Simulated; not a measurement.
## Run report: HfNH3Cl2O, molecular dynamics (part 1 of 4)

System: HfNH3Cl2O.
Method: RKS PBE-D4/def2-SVP.

It belongs to a series of runs on one base structure; here: dynamics from the start. Figures and captions count atoms from 1; the log counts them from 0 in places.

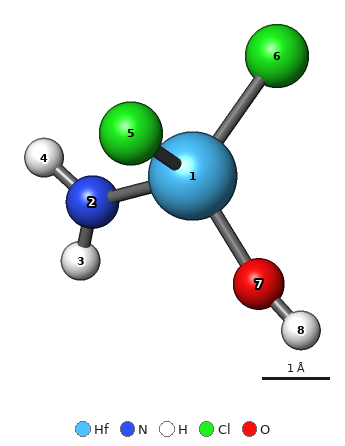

The structure as given in the input (ball-and-stick view, seen at a tilt; atoms are numbered from 1 in the order of the input). Sticks mark near contacts. Bond lengths as drawn: Cl–Hf 2.38 Å, Hf–N 2.02 Å, Hf–O 1.91 Å, H–N 1.03 Å and H–O 0.97 Å.

## Input
```yaml
crystal:
  periodic: [false, false, false]
  atoms:
    - { symbol: Hf, position_ang: [-0.018561, -0.03085, 0.117675] }
    - { symbol: "N", position_ang: [0.051326, 0.1079, 2.130975] }
    - { symbol: H, position_ang: [-0.381829, -0.531841, 2.805829] }
    - { symbol: H, position_ang: [0.544294, 0.84414, 2.651167] }
    - { symbol: Cl, position_ang: [2.208272, -0.193056, -0.701355] }
    - { symbol: Cl, position_ang: [-1.018682, 1.949387, -0.740758] }
    - { symbol: O, position_ang: [-1.056798, -1.599372, -0.230391] }
    - { symbol: H, position_ang: [-1.543122, -2.333909, -0.627743] }
basis:
  gaussian: { orbitals: def2-SVP }
hamiltonian:
  xc: pbe
  dispersion: d4
md:
  timestep: 0.25
  n_steps: 250
  ensemble: nvt_langevin
  temperature: 400.0
  initial_velocities: maxwell_boltzmann
  seed: 970757
  friction: 0.01
  masses: [{ species: H, mass: 3.016 }]
```

Launch command:
```bash
dft run input.yaml --threads 4 --pin off --max-ram 5120MiB --backend cpu --events-out ev --progress --plain --runs-dir out
```

## Output
```
Engine: dft, x86_64-unknown-linux-gnu
Functional definition: PBE
  parameter kappa = 0.804
  parameter beta = 0.06672455060314922
  exchange = pbe_x(kappa = kappa, mu = beta*pi^2/3)
  correlation = pbe_c(beta = beta)
1193 factors; their error is unknown
mean field evaluation 1: about -29906.4455 eV, gradient 8.8e1 eV
mean field evaluation 2: about -29753.8217 eV, gradient 2.6e2 eV
mean field evaluation 4: about -29919.6162 eV, gradient 2.7e1 eV
mean field evaluation 8: about -29921.3052 eV, gradient 2.6e-1 eV
mean field evaluation 16: about -29921.2134 eV, gradient 1.4e-3 eV
mean field -29921.21336130 eV, -1099.5843097009 hartree, gradient 3.8e-5 eV, S^2 0.000000; 0 other end points of the search recorded, 0 dependent functions left out
the calculation of the forces begins
reference -29921.21344091 eV, -1099.5843126264 hartree; 32, 32 occupied and 79, 79 virtual orbitals, 1193 factors
md step     0: t =     0.00 fs  T =   350.0 K  F+E_penalty+E_count = -29921.40432836 eV  E_kin = 0.361928 eV  (30 SCF iters)
these checks for a lower state are left out or cut short: starts, cluster_reference, orbital_swaps, neighbouring_geometries, increment
1193 factors; their error is unknown
mean field -29921.21276286 eV, -1099.5842877087 hartree, gradient 1.4e-5 eV, S^2 0.000000; 0 other end points of the search recorded, 0 dependent functions left out
the calculation of the forces begins
reference -29921.21284245 eV, -1099.5842906335 hartree; 32, 32 occupied and 79, 79 virtual orbitals, 1193 factors
md step     1: t =     0.25 fs  T =   352.4 K  F+E_penalty+E_count = -29921.40366194 eV  E_kin = 0.364389 eV  (32 SCF iters)
[... from here on the SCF iterations and repeated set-up lines of each step are left out, up to the last step ...]
md step     2: t =     0.50 fs  T =   348.3 K  F+E_penalty+E_count = -29921.40166405 eV  E_kin = 0.360152 eV  (32 SCF iters)
md step     3: t =     0.75 fs  T =   360.4 K  F+E_penalty+E_count = -29921.39834933 eV  E_kin = 0.372664 eV  (31 SCF iters)
md step     4: t =     1.00 fs  T =   348.0 K  F+E_penalty+E_count = -29921.39367179 eV  E_kin = 0.359834 eV  (31 SCF iters)
md step     5: t =     1.25 fs  T =   331.2 K  F+E_penalty+E_count = -29921.38781682 eV  E_kin = 0.342466 eV  (33 SCF iters)
md step     6: t =     1.50 fs  T =   320.5 K  F+E_penalty+E_count = -29921.38110619 eV  E_kin = 0.331462 eV  (32 SCF iters)
md step     7: t =     1.75 fs  T =   315.1 K  F+E_penalty+E_count = -29921.37372949 eV  E_kin = 0.325857 eV  (32 SCF iters)
md step     8: t =     2.00 fs  T =   309.7 K  F+E_penalty+E_count = -29921.36580288 eV  E_kin = 0.320241 eV  (32 SCF iters)
md step     9: t =     2.25 fs  T =   310.1 K  F+E_penalty+E_count = -29921.35759923 eV  E_kin = 0.320679 eV  (32 SCF iters)
md step    10: t =     2.50 fs  T =   289.8 K  F+E_penalty+E_count = -29921.34916225 eV  E_kin = 0.299628 eV  (32 SCF iters)
md step    11: t =     2.75 fs  T =   295.8 K  F+E_penalty+E_count = -29921.34085030 eV  E_kin = 0.305866 eV  (32 SCF iters)
md step    12: t =     3.00 fs  T =   277.2 K  F+E_penalty+E_count = -29921.33297150 eV  E_kin = 0.286666 eV  (32 SCF iters)
md step    13: t =     3.25 fs  T =   266.6 K  F+E_penalty+E_count = -29921.32571452 eV  E_kin = 0.275681 eV  (32 SCF iters)
md step    14: t =     3.50 fs  T =   272.2 K  F+E_penalty+E_count = -29921.31925662 eV  E_kin = 0.281497 eV  (32 SCF iters)
md step    15: t =     3.75 fs  T =   267.8 K  F+E_penalty+E_count = -29921.31368590 eV  E_kin = 0.276910 eV  (32 SCF iters)
md step    16: t =     4.00 fs  T =   275.2 K  F+E_penalty+E_count = -29921.30925070 eV  E_kin = 0.284578 eV  (32 SCF iters)
md step    17: t =     4.25 fs  T =   272.5 K  F+E_penalty+E_count = -29921.30629708 eV  E_kin = 0.281751 eV  (32 SCF iters)
md step    18: t =     4.50 fs  T =   272.2 K  F+E_penalty+E_count = -29921.30475032 eV  E_kin = 0.281437 eV  (51 SCF iters)
md step    19: t =     4.75 fs  T =   275.4 K  F+E_penalty+E_count = -29921.30428664 eV  E_kin = 0.284809 eV  (32 SCF iters)
md step    20: t =     5.00 fs  T =   269.7 K  F+E_penalty+E_count = -29921.30505049 eV  E_kin = 0.278911 eV  (31 SCF iters)
md step    21: t =     5.25 fs  T =   280.0 K  F+E_penalty+E_count = -29921.30653498 eV  E_kin = 0.289579 eV  (31 SCF iters)
md step    22: t =     5.50 fs  T =   286.7 K  F+E_penalty+E_count = -29921.30828773 eV  E_kin = 0.296514 eV  (32 SCF iters)
md step    23: t =     5.75 fs  T =   299.8 K  F+E_penalty+E_count = -29921.31075849 eV  E_kin = 0.310063 eV  (32 SCF iters)
md step    24: t =     6.00 fs  T =   295.7 K  F+E_penalty+E_count = -29921.31425853 eV  E_kin = 0.305819 eV  (31 SCF iters)
md step    25: t =     6.25 fs  T =   279.1 K  F+E_penalty+E_count = -29921.31852587 eV  E_kin = 0.288566 eV  (32 SCF iters)
md step    26: t =     6.50 fs  T =   286.6 K  F+E_penalty+E_count = -29921.32334065 eV  E_kin = 0.296392 eV  (31 SCF iters)
md step    27: t =     6.75 fs  T =   285.0 K  F+E_penalty+E_count = -29921.32866257 eV  E_kin = 0.294664 eV  (32 SCF iters)
md step    28: t =     7.00 fs  T =   292.4 K  F+E_penalty+E_count = -29921.33393937 eV  E_kin = 0.302378 eV  (33 SCF iters)
md step    29: t =     7.25 fs  T =   293.1 K  F+E_penalty+E_count = -29921.33888371 eV  E_kin = 0.303095 eV  (31 SCF iters)
md step    30: t =     7.50 fs  T =   297.4 K  F+E_penalty+E_count = -29921.34377615 eV  E_kin = 0.307571 eV  (31 SCF iters)
md step    31: t =     7.75 fs  T =   319.0 K  F+E_penalty+E_count = -29921.34857630 eV  E_kin = 0.329827 eV  (31 SCF iters)
md step    32: t =     8.00 fs  T =   315.3 K  F+E_penalty+E_count = -29921.35287230 eV  E_kin = 0.326070 eV  (31 SCF iters)
md step    33: t =     8.25 fs  T =   322.9 K  F+E_penalty+E_count = -29921.35608201 eV  E_kin = 0.333890 eV  (33 SCF iters)
md step    34: t =     8.50 fs  T =   319.1 K  F+E_penalty+E_count = -29921.35795118 eV  E_kin = 0.329972 eV  (32 SCF iters)
md step    35: t =     8.75 fs  T =   321.7 K  F+E_penalty+E_count = -29921.35863365 eV  E_kin = 0.332623 eV  (32 SCF iters)
md step    36: t =     9.00 fs  T =   310.0 K  F+E_penalty+E_count = -29921.35801864 eV  E_kin = 0.320529 eV  (33 SCF iters)
md step    37: t =     9.25 fs  T =   315.4 K  F+E_penalty+E_count = -29921.35616343 eV  E_kin = 0.326129 eV  (32 SCF iters)
md step    38: t =     9.50 fs  T =   317.7 K  F+E_penalty+E_count = -29921.35306516 eV  E_kin = 0.328494 eV  (31 SCF iters)
md step    39: t =     9.75 fs  T =   310.9 K  F+E_penalty+E_count = -29921.34861349 eV  E_kin = 0.321500 eV  (31 SCF iters)
md step    40: t =    10.00 fs  T =   306.2 K  F+E_penalty+E_count = -29921.34300766 eV  E_kin = 0.316670 eV  (31 SCF iters)
md step    41: t =    10.25 fs  T =   293.5 K  F+E_penalty+E_count = -29921.33620543 eV  E_kin = 0.303497 eV  (31 SCF iters)
md step    42: t =    10.50 fs  T =   298.5 K  F+E_penalty+E_count = -29921.32868026 eV  E_kin = 0.308722 eV  (31 SCF iters)
md step    43: t =    10.75 fs  T =   287.6 K  F+E_penalty+E_count = -29921.32086376 eV  E_kin = 0.297403 eV  (32 SCF iters)
md step    44: t =    11.00 fs  T =   284.2 K  F+E_penalty+E_count = -29921.31293951 eV  E_kin = 0.293884 eV  (32 SCF iters)
md step    45: t =    11.25 fs  T =   276.9 K  F+E_penalty+E_count = -29921.30563169 eV  E_kin = 0.286362 eV  (32 SCF iters)
md step    46: t =    11.50 fs  T =   271.5 K  F+E_penalty+E_count = -29921.29930511 eV  E_kin = 0.280756 eV  (33 SCF iters)
md step    47: t =    11.75 fs  T =   265.1 K  F+E_penalty+E_count = -29921.29340227 eV  E_kin = 0.274178 eV  (32 SCF iters)
md step    48: t =    12.00 fs  T =   264.0 K  F+E_penalty+E_count = -29921.28840004 eV  E_kin = 0.272966 eV  (32 SCF iters)
md step    49: t =    12.25 fs  T =   266.3 K  F+E_penalty+E_count = -29921.28501145 eV  E_kin = 0.275347 eV  (32 SCF iters)
md step    50: t =    12.50 fs  T =   259.7 K  F+E_penalty+E_count = -29921.28300666 eV  E_kin = 0.268536 eV  (32 SCF iters)
md step    51: t =    12.75 fs  T =   258.8 K  F+E_penalty+E_count = -29921.28242952 eV  E_kin = 0.267602 eV  (52 SCF iters)
md step    52: t =    13.00 fs  T =   257.2 K  F+E_penalty+E_count = -29921.28316199 eV  E_kin = 0.266012 eV  (31 SCF iters)
md step    53: t =    13.25 fs  T =   272.4 K  F+E_penalty+E_count = -29921.28523697 eV  E_kin = 0.281649 eV  (32 SCF iters)
md step    54: t =    13.50 fs  T =   267.4 K  F+E_penalty+E_count = -29921.28853666 eV  E_kin = 0.276544 eV  (32 SCF iters)
md step    55: t =    13.75 fs  T =   282.4 K  F+E_penalty+E_count = -29921.29299536 eV  E_kin = 0.292021 eV  (32 SCF iters)
md step    56: t =    14.00 fs  T =   296.8 K  F+E_penalty+E_count = -29921.29841087 eV  E_kin = 0.306897 eV  (32 SCF iters)
md step    57: t =    14.25 fs  T =   290.6 K  F+E_penalty+E_count = -29921.30423056 eV  E_kin = 0.300508 eV  (33 SCF iters)
md step    58: t =    14.50 fs  T =   304.3 K  F+E_penalty+E_count = -29921.31037592 eV  E_kin = 0.314656 eV  (32 SCF iters)
md step    59: t =    14.75 fs  T =   321.3 K  F+E_penalty+E_count = -29921.31648497 eV  E_kin = 0.332229 eV  (32 SCF iters)
md step    60: t =    15.00 fs  T =   327.4 K  F+E_penalty+E_count = -29921.32158121 eV  E_kin = 0.338601 eV  (32 SCF iters)
md step    61: t =    15.25 fs  T =   330.6 K  F+E_penalty+E_count = -29921.32504393 eV  E_kin = 0.341909 eV  (33 SCF iters)
md step    62: t =    15.50 fs  T =   333.3 K  F+E_penalty+E_count = -29921.32668808 eV  E_kin = 0.344614 eV  (32 SCF iters)
md step    63: t =    15.75 fs  T =   333.0 K  F+E_penalty+E_count = -29921.32631882 eV  E_kin = 0.344352 eV  (32 SCF iters)
md step    64: t =    16.00 fs  T =   332.5 K  F+E_penalty+E_count = -29921.32371267 eV  E_kin = 0.343873 eV  (33 SCF iters)
md step    65: t =    16.25 fs  T =   348.8 K  F+E_penalty+E_count = -29921.31911320 eV  E_kin = 0.360734 eV  (32 SCF iters)
md step    66: t =    16.50 fs  T =   345.9 K  F+E_penalty+E_count = -29921.31273513 eV  E_kin = 0.357713 eV  (32 SCF iters)
md step    67: t =    16.75 fs  T =   335.9 K  F+E_penalty+E_count = -29921.30515271 eV  E_kin = 0.347372 eV  (33 SCF iters)
md step    68: t =    17.00 fs  T =   330.9 K  F+E_penalty+E_count = -29921.29684729 eV  E_kin = 0.342211 eV  (33 SCF iters)
md step    69: t =    17.25 fs  T =   332.1 K  F+E_penalty+E_count = -29921.28737330 eV  E_kin = 0.343442 eV  (33 SCF iters)
md step    70: t =    17.50 fs  T =   315.1 K  F+E_penalty+E_count = -29921.27687599 eV  E_kin = 0.325841 eV  (33 SCF iters)
md step    71: t =    17.75 fs  T =   288.3 K  F+E_penalty+E_count = -29921.26594256 eV  E_kin = 0.298087 eV  (33 SCF iters)
md step    72: t =    18.00 fs  T =   285.3 K  F+E_penalty+E_count = -29921.25480883 eV  E_kin = 0.294980 eV  (33 SCF iters)
md step    73: t =    18.25 fs  T =   275.0 K  F+E_penalty+E_count = -29921.24391518 eV  E_kin = 0.284376 eV  (33 SCF iters)
md step    74: t =    18.50 fs  T =   257.8 K  F+E_penalty+E_count = -29921.23376723 eV  E_kin = 0.266613 eV  (31 SCF iters)
md step    75: t =    18.75 fs  T =   245.2 K  F+E_penalty+E_count = -29921.22423392 eV  E_kin = 0.253597 eV  (32 SCF iters)
md step    76: t =    19.00 fs  T =   235.1 K  F+E_penalty+E_count = -29921.21594944 eV  E_kin = 0.243091 eV  (32 SCF iters)
md step    77: t =    19.25 fs  T =   233.5 K  F+E_penalty+E_count = -29921.20918487 eV  E_kin = 0.241420 eV  (32 SCF iters)
md step    78: t =    19.50 fs  T =   225.7 K  F+E_penalty+E_count = -29921.20397867 eV  E_kin = 0.233359 eV  (33 SCF iters)
md step    79: t =    19.75 fs  T =   230.8 K  F+E_penalty+E_count = -29921.20069987 eV  E_kin = 0.238714 eV  (32 SCF iters)
md step    80: t =    20.00 fs  T =   224.8 K  F+E_penalty+E_count = -29921.19921359 eV  E_kin = 0.232432 eV  (32 SCF iters)
md step    81: t =    20.25 fs  T =   233.8 K  F+E_penalty+E_count = -29921.19999586 eV  E_kin = 0.241799 eV  (32 SCF iters)
md step    82: t =    20.50 fs  T =   243.4 K  F+E_penalty+E_count = -29921.20285571 eV  E_kin = 0.251710 eV  (32 SCF iters)
md step    83: t =    20.75 fs  T =   258.2 K  F+E_penalty+E_count = -29921.20738884 eV  E_kin = 0.267025 eV  (32 SCF iters)
md step    84: t =    21.00 fs  T =   255.0 K  F+E_penalty+E_count = -29921.21294914 eV  E_kin = 0.263729 eV  (51 SCF iters)
md step    85: t =    21.25 fs  T =   272.8 K  F+E_penalty+E_count = -29921.21935285 eV  E_kin = 0.282062 eV  (33 SCF iters)
md step    86: t =    21.50 fs  T =   285.7 K  F+E_penalty+E_count = -29921.22698786 eV  E_kin = 0.295473 eV  (33 SCF iters)
md step    87: t =    21.75 fs  T =   288.2 K  F+E_penalty+E_count = -29921.23562530 eV  E_kin = 0.298021 eV  (31 SCF iters)
md step    88: t =    22.00 fs  T =   298.0 K  F+E_penalty+E_count = -29921.24475880 eV  E_kin = 0.308184 eV  (32 SCF iters)
md step    89: t =    22.25 fs  T =   311.0 K  F+E_penalty+E_count = -29921.25419107 eV  E_kin = 0.321550 eV  (31 SCF iters)
md step    90: t =    22.50 fs  T =   324.3 K  F+E_penalty+E_count = -29921.26365874 eV  E_kin = 0.335347 eV  (33 SCF iters)
md step    91: t =    22.75 fs  T =   338.2 K  F+E_penalty+E_count = -29921.27319590 eV  E_kin = 0.349730 eV  (33 SCF iters)
md step    92: t =    23.00 fs  T =   336.3 K  F+E_penalty+E_count = -29921.28239798 eV  E_kin = 0.347797 eV  (33 SCF iters)
md step    93: t =    23.25 fs  T =   349.0 K  F+E_penalty+E_count = -29921.29080259 eV  E_kin = 0.360909 eV  (32 SCF iters)
md step    94: t =    23.50 fs  T =   360.1 K  F+E_penalty+E_count = -29921.29848803 eV  E_kin = 0.372321 eV  (33 SCF iters)
md step    95: t =    23.75 fs  T =   370.3 K  F+E_penalty+E_count = -29921.30485712 eV  E_kin = 0.382869 eV  (33 SCF iters)
md step    96: t =    24.00 fs  T =   367.2 K  F+E_penalty+E_count = -29921.30972595 eV  E_kin = 0.379705 eV  (33 SCF iters)
md step    97: t =    24.25 fs  T =   341.9 K  F+E_penalty+E_count = -29921.31302036 eV  E_kin = 0.353600 eV  (33 SCF iters)
md step    98: t =    24.50 fs  T =   360.4 K  F+E_penalty+E_count = -29921.31460482 eV  E_kin = 0.372717 eV  (33 SCF iters)
md step    99: t =    24.75 fs  T =   369.8 K  F+E_penalty+E_count = -29921.31434401 eV  E_kin = 0.382427 eV  (32 SCF iters)
md step   100: t =    25.00 fs  T =   376.5 K  F+E_penalty+E_count = -29921.31233326 eV  E_kin = 0.389304 eV  (33 SCF iters)
md step   101: t =    25.25 fs  T =   366.4 K  F+E_penalty+E_count = -29921.30870139 eV  E_kin = 0.378912 eV  (32 SCF iters)
md step   102: t =    25.50 fs  T =   366.9 K  F+E_penalty+E_count = -29921.30353586 eV  E_kin = 0.379427 eV  (33 SCF iters)
md step   103: t =    25.75 fs  T =   372.9 K  F+E_penalty+E_count = -29921.29691456 eV  E_kin = 0.385574 eV  (33 SCF iters)
md step   104: t =    26.00 fs  T =   373.1 K  F+E_penalty+E_count = -29921.28892961 eV  E_kin = 0.385771 eV  (33 SCF iters)
md step   105: t =    26.25 fs  T =   379.6 K  F+E_penalty+E_count = -29921.28035762 eV  E_kin = 0.392564 eV  (32 SCF iters)
md step   106: t =    26.50 fs  T =   373.4 K  F+E_penalty+E_count = -29921.27179727 eV  E_kin = 0.386086 eV  (33 SCF iters)
md step   107: t =    26.75 fs  T =   384.9 K  F+E_penalty+E_count = -29921.26279703 eV  E_kin = 0.398008 eV  (32 SCF iters)
md step   108: t =    27.00 fs  T =   376.8 K  F+E_penalty+E_count = -29921.25344278 eV  E_kin = 0.389675 eV  (32 SCF iters)
md step   109: t =    27.25 fs  T =   390.0 K  F+E_penalty+E_count = -29921.24498634 eV  E_kin = 0.403252 eV  (32 SCF iters)
md step   110: t =    27.50 fs  T =   371.9 K  F+E_penalty+E_count = -29921.23848639 eV  E_kin = 0.384575 eV  (32 SCF iters)
md step   111: t =    27.75 fs  T =   368.4 K  F+E_penalty+E_count = -29921.23384332 eV  E_kin = 0.380938 eV  (31 SCF iters)
md step   112: t =    28.00 fs  T =   377.7 K  F+E_penalty+E_count = -29921.23057973 eV  E_kin = 0.390564 eV  (31 SCF iters)
md step   113: t =    28.25 fs  T =   391.3 K  F+E_penalty+E_count = -29921.22920496 eV  E_kin = 0.404642 eV  (31 SCF iters)
md step   114: t =    28.50 fs  T =   385.4 K  F+E_penalty+E_count = -29921.22996712 eV  E_kin = 0.398514 eV  (31 SCF iters)
md step   115: t =    28.75 fs  T =   404.3 K  F+E_penalty+E_count = -29921.23327751 eV  E_kin = 0.418092 eV  (31 SCF iters)
md step   116: t =    29.00 fs  T =   423.5 K  F+E_penalty+E_count = -29921.23904686 eV  E_kin = 0.437921 eV  (50 SCF iters)
md step   117: t =    29.25 fs  T =   435.6 K  F+E_penalty+E_count = -29921.24646997 eV  E_kin = 0.450482 eV  (31 SCF iters)
md step   118: t =    29.50 fs  T =   444.6 K  F+E_penalty+E_count = -29921.25494513 eV  E_kin = 0.459714 eV  (31 SCF iters)
md step   119: t =    29.75 fs  T =   467.2 K  F+E_penalty+E_count = -29921.26405020 eV  E_kin = 0.483129 eV  (31 SCF iters)
md step   120: t =    30.00 fs  T =   461.8 K  F+E_penalty+E_count = -29921.27294025 eV  E_kin = 0.477536 eV  (31 SCF iters)
md step   121: t =    30.25 fs  T =   467.0 K  F+E_penalty+E_count = -29921.28124952 eV  E_kin = 0.482878 eV  (31 SCF iters)
md step   122: t =    30.50 fs  T =   439.8 K  F+E_penalty+E_count = -29921.28930522 eV  E_kin = 0.454813 eV  (31 SCF iters)
md step   123: t =    30.75 fs  T =   451.6 K  F+E_penalty+E_count = -29921.29694538 eV  E_kin = 0.467038 eV  (31 SCF iters)
md step   124: t =    31.00 fs  T =   442.4 K  F+E_penalty+E_count = -29921.30381270 eV  E_kin = 0.457460 eV  (31 SCF iters)
md step   125: t =    31.25 fs  T =   477.4 K  F+E_penalty+E_count = -29921.30961057 eV  E_kin = 0.493670 eV  (31 SCF iters)
md step   126: t =    31.50 fs  T =   469.3 K  F+E_penalty+E_count = -29921.31387742 eV  E_kin = 0.485297 eV  (31 SCF iters)
md step   127: t =    31.75 fs  T =   476.3 K  F+E_penalty+E_count = -29921.31654724 eV  E_kin = 0.492512 eV  (32 SCF iters)
md step   128: t =    32.00 fs  T =   485.2 K  F+E_penalty+E_count = -29921.31783318 eV  E_kin = 0.501730 eV  (31 SCF iters)
md step   129: t =    32.25 fs  T =   482.7 K  F+E_penalty+E_count = -29921.31762753 eV  E_kin = 0.499141 eV  (31 SCF iters)
md step   130: t =    32.50 fs  T =   497.8 K  F+E_penalty+E_count = -29921.31553508 eV  E_kin = 0.514814 eV  (32 SCF iters)
md step   131: t =    32.75 fs  T =   469.6 K  F+E_penalty+E_count = -29921.31147343 eV  E_kin = 0.485639 eV  (31 SCF iters)
md step   132: t =    33.00 fs  T =   469.3 K  F+E_penalty+E_count = -29921.30605888 eV  E_kin = 0.485336 eV  (32 SCF iters)
md step   133: t =    33.25 fs  T =   458.9 K  F+E_penalty+E_count = -29921.29992132 eV  E_kin = 0.474572 eV  (32 SCF iters)
md step   134: t =    33.50 fs  T =   457.0 K  F+E_penalty+E_count = -29921.29350106 eV  E_kin = 0.472591 eV  (31 SCF iters)
```

The PBE-D4/def2-SVP dynamics run behind this (8 atoms in its input) took 3.1 min on 4 threads of Intel Xeon 6975P-C (Granite Rapids), with a peak memory of 0.24 GiB. The host was shared with other jobs. The program was a development build.
